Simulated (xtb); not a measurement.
# [B2N2H7]− (SMILES BN[BH2-]N): GFN1-xTB

What is the vertical ionisation energy of [B2N2H7]− at GFN1-xTB? 

The calculation is run with xtb 6.7.1.

3 further runs of the same task are left out: 3 set aside as unsound or not needed.

## Step 1: The structure to begin with

The species is [B2N2H7]− (11 atoms), meant as a singlet with charge -1. As SMILES, `BN[BH2-]N`. The shape is that of a GFN2-xTB optimisation. This is one conformer, not always the lowest.

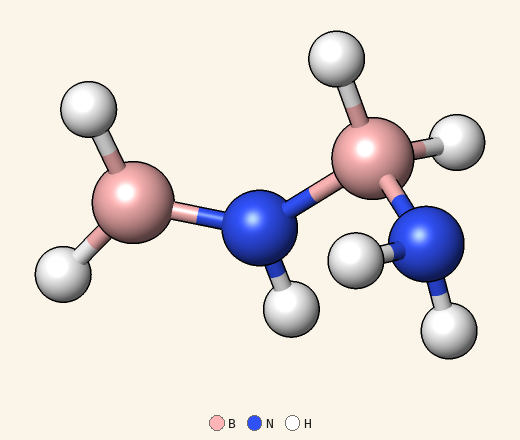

The structure, seen from a chosen angle (boron pink, nitrogen blue, hydrogen white).

## Step 2: Energy and forces at GFN1-xTB

.CHRG

```
-1
```

.UHF

```
0
```

in.coord

```
$coord angs
    -0.9797100     1.5552200     0.0610500  B
     0.0875100     0.7145100     0.1463200  N
     0.2411400    -0.7862400     0.5710900  B
     0.7124600    -1.6269000    -0.6504400  N
    -0.8453600     2.6815500    -0.3433000  H
    -2.0662300     1.2050100     0.3809200  H
     0.9873300     1.0788900    -0.1438500  H
     1.1077700    -0.8424800     1.4368100  H
    -0.8193600    -1.2127500     0.9659100  H
     1.5597600    -1.2151200    -1.0377000  H
     0.0146800    -1.5516900    -1.3868100  H
$end
```

Launch:

```sh
xtb --gfn 1 --grad -- in.coord > out.txt
```

Output:

```text
* xtb version 6.7.1
[...]
          :  # basis functions                  30          :
[...]
          :  # electrons                        24          :
[...]
          :  Hamiltonian                  GFN1-xTB          :
[...]
          :  net charge                         -1          :
          :  unpaired electrons                  0          :
[...]
   *** convergence criteria satisfied after 10 iterations ***
[...]
         ::                     SUMMARY                     ::
         :::::::::::::::::::::::::::::::::::::::::::::::::::::
         :: total energy             -13.210393471944 Eh    ::
         :: gradient norm              0.023589294979 Eh/a0 ::
         :: HOMO-LUMO gap              4.641082769911 eV    ::
         ::.................................................::
         :: SCC energy               -13.350594712738 Eh    ::
         :: -> electrostatic           0.157432761657 Eh    ::
         :: repulsion energy           0.143059958895 Eh    ::
         :: dispersion energy         -0.002858718101 Eh    ::
         :: halogen bond corr.         0.000000000000 Eh    ::
         :: add. restraining           0.000000000000 Eh    ::
         :: total charge              -1.000000000000 e     ::
         :::::::::::::::::::::::::::::::::::::::::::::::::::::
[...]
        12        2.0000           -0.1685597              -4.5867 (HOMO)
        13                          0.0019969               0.0543 (LUMO)
[...]
     #   Z sym  total        # sym  WBO       # sym  WBO       # sym  WBO
 ---------------------------------------------------------------------------
     1   5 B    3.570 --     2 N    1.618     6 H    0.956     5 H    0.941
     2   7 N    3.386 --     1 B    1.618     7 H    0.953     3 B    0.780
     3   5 B    3.580 --     9 H    0.944     8 H    0.929     4 N    0.881
                             2 N    0.780
     4   7 N    2.888 --    10 H    0.980    11 H    0.978     3 B    0.881
     5   1 H    0.979 --     1 B    0.941
     6   1 H    0.989 --     1 B    0.956
     7   1 H    1.001 --     2 N    0.953
     8   1 H    0.973 --     3 B    0.929
     9   1 H    0.974 --     3 B    0.944
    10   1 H    1.002 --     4 N    0.980
    11   1 H    1.003 --     4 N    0.978
 ---------------------------------------------------------------------------
[...]
          | TOTAL ENERGY              -13.210393471944 Eh   |
          | GRADIENT NORM               0.023589294979 Eh/α |
          | HOMO-LUMO GAP               4.641082769911 eV   |
           -------------------------------------------------
[...]
```

Standard error:

```text
normal termination of xtb
```

It took 0.03 s on 1 thread of Intel Xeon Platinum 8488C (Sapphire Rapids), shared host.

## Step 3: Doublet neutral B2N2H7 at the same level

coord

```
$coord angs
    -0.9797100     1.5552200     0.0610500  B
     0.0875100     0.7145100     0.1463200  N
     0.2411400    -0.7862400     0.5710900  B
     0.7124600    -1.6269000    -0.6504400  N
    -0.8453600     2.6815500    -0.3433000  H
    -2.0662300     1.2050100     0.3809200  H
     0.9873300     1.0788900    -0.1438500  H
     1.1077700    -0.8424800     1.4368100  H
    -0.8193600    -1.2127500     0.9659100  H
     1.5597600    -1.2151200    -1.0377000  H
     0.0146800    -1.5516900    -1.3868100  H
$end
```

Launch:

```sh
xtb coord --chrg 0 -u 1 --json --gfn 1 --grad | tee run.log
```

Output:

```text
* xtb version 6.7.1
[...]
          :  # basis functions                  30          :
[...]
          :  # electrons                        23          :
[...]
          :  Hamiltonian                  GFN1-xTB          :
[...]
          :  net charge                          0          :
          :  unpaired electrons                  1          :
[...]
   *** convergence criteria satisfied after 16 iterations ***
[...]
         ::                     SUMMARY                     ::
         :::::::::::::::::::::::::::::::::::::::::::::::::::::
         :: total energy             -12.912154419409 Eh    ::
         :: gradient norm              0.063236761709 Eh/a0 ::
         :: HOMO-LUMO gap              5.603754936004 eV    ::
         ::.................................................::
         :: SCC energy               -13.052355660203 Eh    ::
         :: -> electrostatic           0.025433911260 Eh    ::
         :: repulsion energy           0.143059958895 Eh    ::
         :: dispersion energy         -0.002858718101 Eh    ::
         :: halogen bond corr.         0.000000000000 Eh    ::
         :: add. restraining           0.000000000000 Eh    ::
         :: total charge               0.000000000000 e     ::
         :::::::::::::::::::::::::::::::::::::::::::::::::::::
[...]
        12        1.2486           -0.4173447             -11.3565 (HOMO)
        13                         -0.2114105              -5.7528 (LUMO)
[...]
     #   Z sym  total        # sym  WBO       # sym  WBO       # sym  WBO
 ---------------------------------------------------------------------------
     1   5 B    3.325 --     2 N    1.382     6 H    0.948     5 H    0.911
     2   7 N    3.272 --     1 B    1.382     7 H    0.929     3 B    0.825
     3   5 B    3.419 --     9 H    0.873     4 N    0.862     2 N    0.825
                             8 H    0.802
     4   7 N    2.938 --    11 H    0.946    10 H    0.945     3 B    0.862
     5   1 H    0.959 --     1 B    0.911
     6   1 H    0.985 --     1 B    0.948
     7   1 H    0.975 --     2 N    0.929
     8   1 H    0.875 --     3 B    0.802
     9   1 H    0.953 --     3 B    0.873
    10   1 H    0.967 --     4 N    0.945
    11   1 H    0.968 --     4 N    0.946
 ---------------------------------------------------------------------------
[...]
          | TOTAL ENERGY              -12.912154419409 Eh   |
          | GRADIENT NORM               0.063236761709 Eh/α |
          | HOMO-LUMO GAP               5.603754936004 eV   |
           -------------------------------------------------
[...]
```

Standard error:

```text
normal termination of xtb
```

It took 0.03 s on 1 thread of Intel Xeon Platinum 8488C (Sapphire Rapids), shared host.

## Step 4: Summary of results

At GFN1-xTB:

```
                                           quantity         value
                    singlet [B2N2H7]−: total energy  -13.21039 Eh
                     singlet [B2N2H7]−: HOMO energy      -4.59 eV
                     singlet [B2N2H7]−: LUMO energy       0.05 eV
                   singlet [B2N2H7]−: HOMO–LUMO gap       4.64 eV
               singlet [B2N2H7]−: dispersion energy  -7.51 kJ/mol
        singlet [B2N2H7]−: largest force on an atom    0.721 eV/Å
               doublet neutral B2N2H7: total energy  -12.91215 Eh
              doublet neutral B2N2H7: dipole moment        3.69 D
doublet neutral B2N2H7: HOMO energy (partly filled)     -11.36 eV
                doublet neutral B2N2H7: LUMO energy      -5.75 eV
          doublet neutral B2N2H7: dispersion energy  -7.51 kJ/mol
   doublet neutral B2N2H7: largest force on an atom    1.994 eV/Å
vertical detachment energy (to the doublet neutral)      8.115 eV
```

What this shows: The vertical ionisation energy comes to 8.12 eV (783 kJ/mol). The largest force (singlet [B2N2H7]−) is 0.72 eV/Å: the shape isn't a stationary point for this species at this level. xTB total energies overstate such differences by several eV unless an empirical shift is taken off; none is applied here.
